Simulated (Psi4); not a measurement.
CH₃N: excited-state calculation (part 1 of 2)

The run: excited-state calculation of CH₃N, multiplicity 3, SMILES C[N]. Method and program: TDA (XLYP)/pcseg-0, UKS (Psi4 1.11).

The geometry comes from this level: GFN2-xTB.

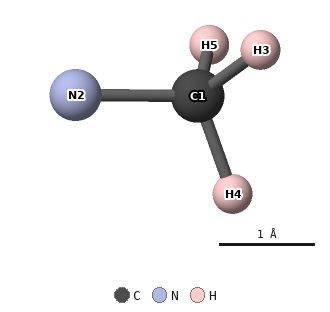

The input geometry (ball-and-stick view, seen at a tilt; atoms are numbered from 1 in the order of the input). Bond lengths as drawn: C–H 1.10 Å and C–N 1.35 Å.

### Key numbers

| quantity | value |
| --- | --- |
| outcome | converged |
| total energy | −94.336179 hartree |
| basis functions | 24 |
| ⟨S²⟩ | 2.004 |
| dipole moment | 2.42 D |
| lowest excitation | 4.53 eV |
| hardware | 1 thread of AMD EPYC (Zen 4), 24 GiB of memory available, shared host |
| wall time | 6.6 s |
| peak memory | 0.28 GiB |

### Remarks

Settings chosen away from the usual ones: guess set to gwh; print_mos set to true.

### Input file (calc.in)
```python
memory 1600 MB

molecule m {
  0 3
  C     -0.04939744    -0.01755556    -0.01341706
  N      2.27872625     0.81029566     0.61756250
  H     -1.53296473     1.25738597     0.71658415
  H     -0.28024638    -0.13012654    -2.08550175
  H     -0.41609880    -1.91999954     0.76479106
  units bohr
  no_reorient
  no_com
}

set {
  basis pcseg-0
  reference uks
  scf_type df
  save_jk true
  guess gwh
  print_mos true
  maxiter 80
}

from psi4.driver.procrouting.response.scf_response import tdscf_excitations
e_tot, wfn = energy("xlyp", return_wfn=True)
states = tdscf_excitations(wfn, states=3, tda=True)
```

Launch command:
```bash
psi4 -n 1 calc.in calc.out
```

### The program's output
```
Psi4 1.11 release

   => Loading Basis Set <=

    Name: PCSEG-0
    Role: ORBITAL
    Keyword: BASIS

         ---------------------------------------------------------
                                   SCF
                              UKS Reference
                        1 Threads,   1525 MiB Core
         ---------------------------------------------------------

  ==> Geometry <==

    Molecular point group: c1
    Full point group: C1

    Geometry (in Bohr), charge = 0, multiplicity = 3:

       Center              X                  Y                   Z               Mass
    ------------   -----------------  -----------------  -----------------  -----------------
         C           -0.049397440000    -0.017555560000    -0.013417060000    12.000000000000
         N            2.278726250000     0.810295660000     0.617562500000    14.003074004430
         H           -1.532964730000     1.257385970000     0.716584150000     1.007825032230
         H           -0.280246380000    -0.130126540000    -2.085501750000     1.007825032230
         H           -0.416098800000    -1.919999540000     0.764791060000     1.007825032230

  Running in c1 symmetry.

  Rotational constants: A =      5.26462  B =      0.63366  C =      0.63366 [cm^-1]
  Rotational constants: A = 157829.34448  B =  18996.77489  C =  18996.67586 [MHz]
  Nuclear repulsion =   31.450834364584978

  Charge       = 0
  Multiplicity = 3
  Electrons    = 16
  Nalpha       = 9
  Nbeta        = 7

  ==> Algorithm <==

  SCF Algorithm Type is DF.
  DIIS enabled.
  MOM disabled.
  Fractional occupation disabled.
  Guess Type is GWH.
  Energy threshold   = 1.00e-06
  Density threshold  = 1.00e-06
  Integral threshold = 1.00e-12

  ==> Primary Basis <==

  Basis Set: PCSEG-0
    Blend: PCSEG-0
    Number of shells: 16
    Number of basis functions: 24
    Number of Cartesian functions: 24
    Spherical Harmonics?: true
    Max angular momentum: 1

  ==> DFT Potential <==

   => LibXC <=

    Version 7.1.2

   => Composite Functional: XLYP <=

    XLYP GGA Exchange-Correlation Functional

    Deriv               =              1
    GGA                 =           TRUE
    Meta                =          FALSE

    Exchange Hybrid     =          FALSE
    MP2 Hybrid          =          FALSE

   => Exchange Functionals <=

    -0.0690   Slater exchange
    0.7220         Becke 88

   => Correlation Functionals <=

    1.0000   Lee, Yang & Parr

   => LibXC Density Thresholds  <==

    XC_GGA_XC_XLYP:  1.00E-15

   => Molecular Quadrature <=

    Radial Scheme          =       TREUTLER
    Pruning Scheme         =           NONE
    Nuclear Scheme         =       TREUTLER

    Blocking Scheme        =         OCTREE
    BS radius alpha        =              1
    Pruning alpha          =              1
    Radial Points          =             75
    Spherical Points       =            302
    Total Points           =         108522
    Total Blocks           =            879
    Max Points             =            255
    Max Functions          =             24
    Weights Tolerance      =       1.00E-15

   => Loading Basis Set <=

    Name: (PCSEG-0 AUX)
    Role: JKFIT
    Keyword: DF_BASIS_SCF

  ==> Integral Setup <==

  DFHelper Memory: AOs need 0.001 GiB; user supplied 1.046 GiB.
  SCF_SUBTYPE=INCORE selected. In-core MEM_DF algorithm will be used.
  Using in-core AOs.

  ==> MemDFJK: Density-Fitted J/K Matrices <==

    J tasked:                   Yes
    K tasked:                    No
    wK tasked:                   No
    Memory [MiB]:              1071
    Algorithm:                 Core
    Schwarz Cutoff:           1E-12
    Mask sparsity (%):       0.0000
    Fitting Condition:        1E-10

   => Auxiliary Basis Set <=

  Basis Set: (PCSEG-0 AUX)
    Blend: DEF2-UNIVERSAL-JKFIT
    Number of shells: 68
    Number of basis functions: 206
    Number of Cartesian functions: 242
    Spherical Harmonics?: true
    Max angular momentum: 4

  Cached 100.0% of DFT collocation blocks in 0.071 [GiB].

  Minimum eigenvalue in the overlap matrix is 1.0507132877E-02.
  Reciprocal condition number of the overlap matrix is 2.3397143700E-03.
    Using symmetric orthogonalization.

  ==> Pre-Iterations <==

  SCF Guess: Generalized Wolfsberg-Helmholtz applied to core Hamiltonian.

   -------------------------------------------------------
    Irrep   Nso     Nmo     Nalpha   Nbeta   Ndocc  Nsocc
   -------------------------------------------------------
     A         24      24       9       7       7       2
   -------------------------------------------------------
    Total      24      24       9       7       7       2
   -------------------------------------------------------

  ==> Iterations <==

                           Total Energy        Delta E     RMS |[F,P]|

   @DF-UKS iter   1:   -91.92542166755948   -9.19254e+01   9.99066e-02 ADIIS/DIIS
   @DF-UKS iter   2:   -87.42272153606726    4.50270e+00   7.79449e-02 ADIIS/DIIS
   @DF-UKS iter   3:   -94.09083911387285   -6.66812e+00   2.40146e-02 ADIIS/DIIS
   @DF-UKS iter   4:   -94.24415920433802   -1.53320e-01   1.82011e-02 ADIIS/DIIS
   @DF-UKS iter   5:   -94.32474305180202   -8.05838e-02   6.42929e-03 ADIIS/DIIS
   @DF-UKS iter   6:   -94.33605095786668   -1.13079e-02   5.97894e-04 ADIIS/DIIS
   @DF-UKS iter   7:   -94.33617685158045   -1.25894e-04   7.52463e-05 DIIS
   @DF-UKS iter   8:   -94.33617876580132   -1.91422e-06   1.71603e-05 DIIS
   @DF-UKS iter   9:   -94.33617885426750   -8.84662e-08   3.21152e-06 DIIS
   @DF-UKS iter  10:   -94.33617885786741   -3.59991e-09   1.11581e-06 DIIS
   @DF-UKS iter  11:   -94.33617885828720   -4.19789e-10   2.51141e-07 DIIS
  Energy and wave function converged.

  ==> Post-Iterations <==

   Electrons on quadrature grid:
      Nalpha   =    9.0000002642 ; deviation = 2.642e-07
      Nbeta    =    6.9999993814 ; deviation = -6.186e-07
      Ntotal   =   15.9999996456 ; deviation = -3.544e-07

   @Spin Contamination Metric:   4.287170596E-03
   @S^2 Expected:                2.000000000E+00
   @S^2 Observed:                2.004287171E+00
   @S   Expected:                1.000000000E+00
   @S   Observed:                1.000000000E+00

    Orbital Energies [Eh]
    ---------------------

    Alpha Occupied:

       1A    -14.046479     2A     -9.960038     3A     -0.827124
       4A     -0.565466     5A     -0.421470     6A     -0.421466
       7A     -0.307655     8A     -0.207177     9A     -0.207174

    Alpha Virtual:

      10A      0.048724    11A      0.103669    12A      0.103671
      13A      0.221359    14A      0.590758    15A      0.590782
      16A      0.598889    17A      0.657191    18A      0.766650
      19A      0.830167    20A      0.830171    21A      0.850641
      22A      1.078311    23A      1.078323    24A      1.405781

    Beta Occupied:

       1A    -14.014354     2A     -9.961770     3A     -0.781940
       4A     -0.533982     5A     -0.402141     6A     -0.402137
       7A     -0.267786

    Beta Virtual:

       8A     -0.105318     9A     -0.105315    10A      0.052880
      11A      0.111756    12A      0.111757    13A      0.240265
      14A      0.608141    15A      0.614135    16A      0.614162
      17A      0.703490    18A      0.772432    19A      0.831509
      20A      0.831512    21A      0.878695    22A      1.173262
      23A      1.173272    24A      1.436258

    Final Occupation by Irrep:
              A
    DOCC [     7 ]
    SOCC [     2 ]
    NA   [     9 ]
    NB   [     7 ]

  @DF-UKS Final Energy:   -94.33617885828720

   => Energetics <=

    Nuclear Repulsion Energy =             31.4508343645849777
    One-Electron Energy =                -188.5666092071264757
    Two-Electron Energy =                  76.1851764836080321
    DFT Exchange-Correlation Energy =     -13.4055804993537269
    Empirical Dispersion Energy =           0.0000000000000000
    VV10 Nonlocal Energy =                  0.0000000000000000
    Total Energy =                        -94.3361788582871981

  UHF NO Occupations:
  HONO-2 :    7  A 1.9990631
  HONO-1 :    8  A 1.0000000
  HONO-0 :    9  A 1.0000000
  LUNO+0 :   10  A 0.0009369
  LUNO+1 :   11  A 0.0004658
  LUNO+2 :   12  A 0.0004658
  LUNO+3 :   13  A 0.0001792

Computation Completed

Properties will be evaluated at   0.000000,   0.000000,   0.000000 [a0]

Properties computed using the SCF density matrix

 Multipole Moments:

 ------------------------------------------------------------------------------------
     Multipole            Electronic (a.u.)      Nuclear  (a.u.)        Total (a.u.)
 ------------------------------------------------------------------------------------

 L = 1.  Multiply by 2.5417464519 to convert [e a0] to [Debye]
 Dipole X            :        -14.2962713           13.4253892           -0.8708821
 Dipole Y            :         -5.0836721            4.7739962           -0.3096759
 Dipole Z            :         -3.8743180            3.6383086           -0.2360094
 Magnitude           :                                                    0.9539577

 ------------------------------------------------------------------------------------

  ==> Alpha-Spin Molecular Orbitals <==

                            1            2            3            4            5

 1    C1 s0        -0.0005424    0.9841403    0.1845838    0.1778010    0.0000078
 2    C1 s0         0.0025349    0.0597779   -0.3321175   -0.3321360   -0.0000157
 3    C1 s0        -0.0199564   -0.0503224   -0.0220846   -0.3289059   -0.0000069
 4    C1 p0         0.0003263    0.0000248   -0.0317510    0.0509827    0.3372599
 5    C1 p+1        0.0012038    0.0000907   -0.1171341    0.1881657   -0.0677720
 6    C1 p-1        0.0004281    0.0000322   -0.0416503    0.0669088   -0.0664261
 7    C1 p0        -0.0018075    0.0006553   -0.0027126    0.0305128    0.3120326
 8    C1 p+1       -0.0066687    0.0024201   -0.0099963    0.1126309   -0.0627020
 9    C1 p-1       -0.0023713    0.0008606   -0.0035535    0.0400502   -0.0614551
 10   N2 s0        -0.9846010    0.0004093    0.2292791   -0.1614888    0.0000008
 11   N2 s0        -0.0533428   -0.0024864   -0.4272500    0.3122705   -0.0000013
 12   N2 s0         0.0333770    0.0067745   -0.3107906    0.3085608   -0.0000068
 13   N2 p0         0.0008230    0.0003767    0.0381003   -0.0047233    0.1844553
 14   N2 p+1        0.0030364    0.0013897    0.1405820   -0.0174098   -0.0370739
 15   N2 p-1        0.0010797    0.0004941    0.0499895   -0.0061903   -0.0363341
 16   N2 p0        -0.0020753    0.0002142    0.0348015   -0.0107832    0.1623668
 17   N2 p+1       -0.0076571    0.0007907    0.1284092   -0.0397743   -0.0326324
 18   N2 p-1       -0.0027227    0.0002812    0.0456609   -0.0141426   -0.0319833
 19   H3 s0         0.0005829   -0.0020503   -0.0589091   -0.1683327    0.1060968
 20   H3 s0         0.0019388    0.0109216   -0.0213274   -0.0289639    0.0482333
 21   H4 s0         0.0005828   -0.0020503   -0.0589039   -0.1683217   -0.2735954
 22   H4 s0         0.0019388    0.0109214   -0.0213287   -0.0289631   -0.1243915
 23   H5 s0         0.0005829   -0.0020503   -0.0589111   -0.1683266    0.1674924
 24   H5 s0         0.0019387    0.0109216   -0.0213266   -0.0289626    0.0761476

            Ene   -14.0464789   -9.9600376   -0.8271244   -0.5654656   -0.4214697
            Sym             A            A            A            A            A
            Occ             1            1            1            1            1

                            6            7            8            9           10

 1    C1 s0         0.0000011    0.0615397    0.0000001   -0.0000001    0.1559016
 2    C1 s0        -0.0000024   -0.1393878   -0.0000024   -0.0000016   -0.2501616
 3    C1 s0        -0.0000022   -0.1032840    0.0000124    0.0000121   -2.4426884
 4    C1 p0         0.0386407   -0.0709380    0.1058434    0.0171915    0.0415911
 5    C1 p+1       -0.1259192   -0.2617629   -0.0314122    0.0324640    0.1534431
 6    C1 p-1        0.3246561   -0.0930848    0.0076618   -0.1044060    0.0545703
 7    C1 p0         0.0357503   -0.0600966    0.0563241    0.0091506    0.1309167
 8    C1 p+1       -0.1164990   -0.2217549   -0.0167171    0.0172752    0.4831138
 9    C1 p-1        0.3003672   -0.0788583    0.0040763   -0.0555674    0.1718143
 10   N2 s0        -0.0000036   -0.1309018    0.0000002    0.0000005    0.0164789
 11   N2 s0         0.0000070    0.2208334   -0.0000005   -0.0000014   -0.0711659
 12   N2 s0         0.0000091    0.4785167   -0.0000037   -0.0000020    0.1421378
 13   N2 p0         0.0211344    0.1004220   -0.4758590   -0.0772879   -0.0099201
 14   N2 p+1       -0.0688665    0.3705046    0.1412255   -0.1459445   -0.0365723
 15   N2 p-1        0.1775703    0.1317407   -0.0344440    0.4693602   -0.0130042
 16   N2 p0         0.0186031    0.0859099   -0.5744012   -0.0932937   -0.0214209
 17   N2 p+1       -0.0606210    0.3169583    0.1704710   -0.1761678   -0.0789863
 18   N2 p-1        0.1563084    0.1127002   -0.0415766    0.5665586   -0.0280863
 19   H3 s0         0.2546598    0.0530253    0.1358149   -0.1714805    0.0450708
 20   H3 s0         0.1157831    0.0535297    0.1440440   -0.1818807    1.1873932
 21   H4 s0        -0.0354479    0.0530281   -0.2164116   -0.0318759    0.0450820
 22   H4 s0        -0.0161171    0.0535303   -0.2295346   -0.0338098    1.1874282
 23   H5 s0        -0.2192167    0.0530245    0.0805995    0.2033607    0.0450757
 24   H5 s0        -0.0996692    0.0535330    0.0854790    0.2156854    1.1874132

            Ene    -0.4214663   -0.3076549   -0.2071771   -0.2071736    0.0487244
            Sym             A            A            A            A            A
            Occ             1            1            1            1            0

                           11           12           13           14           15

 1    C1 s0         0.0000049    0.0000004    0.0688086    0.0000292    0.0000939
 2    C1 s0        -0.0000112   -0.0000048   -0.0239517   -0.0001733   -0.0006665
 3    C1 s0        -0.0000070    0.0001028   -2.3789052    0.0003031    0.0012594
 4    C1 p0         0.1956879    0.3051565   -0.0493425   -0.0000328    0.0098475
 5    C1 p+1        0.0584375   -0.1410862   -0.1820583    0.0034011   -0.0025465
 6    C1 p-1       -0.3134842    0.1641863   -0.0647316   -0.0096972   -0.0009326
 7    C1 p0         0.6123924    0.9549661   -0.4429104    0.0018495   -0.8096443
 8    C1 p+1        0.1828758   -0.4415131   -1.6341285   -0.2804579    0.1940878
 9    C1 p-1       -0.9810278    0.5138074   -0.5810514    0.7871813    0.0710584
 10   N2 s0        -0.0000054   -0.0000024   -0.1271829   -0.0000026    0.0000395
 11   N2 s0         0.0000140    0.0000076    0.2969740   -0.0000051   -0.0002396
 12   N2 s0         0.0000189   -0.0000141    1.8888253    0.0000073    0.0001134
 13   N2 p0        -0.0475512   -0.0741515   -0.0780154   -0.0005490    0.2339017
 14   N2 p+1       -0.0142085    0.0342808   -0.2878323    0.0809840   -0.0561689
 15   N2 p-1        0.0761678   -0.0398969   -0.1023471   -0.2274004   -0.0205568
 16   N2 p0        -0.1223773   -0.1908337   -0.2988037   -0.0003659    0.1568818
 17   N2 p+1       -0.0365574    0.0882338   -1.1024708    0.0543196   -0.0377023
 18   N2 p-1        0.1960267   -0.1026717   -0.3920224   -0.1525932   -0.0138064
 19   H3 s0         0.0445155   -0.0830851   -0.0936346   -0.8915703    0.4945714
 20   H3 s0         0.7654466   -1.4290989    0.3023947    0.4406076   -0.2447649
 21   H4 s0         0.0497063    0.0800904   -0.0936258    0.0173986   -1.0195708
 22   H4 s0         0.8548556    1.3773711    0.3023441   -0.0086797    0.5036326
 23   H5 s0        -0.0942158    0.0030119   -0.0936520    0.8741775    0.5247077
 24   H5 s0        -1.6203259    0.0515904    0.3025077   -0.4321737   -0.2596620

            Ene     0.1036689    0.1036705    0.2213594    0.5907578    0.5907825
            Sym             A            A            A            A            A
            Occ             0            0            0            0            0

                           16           17           18           19           20
```
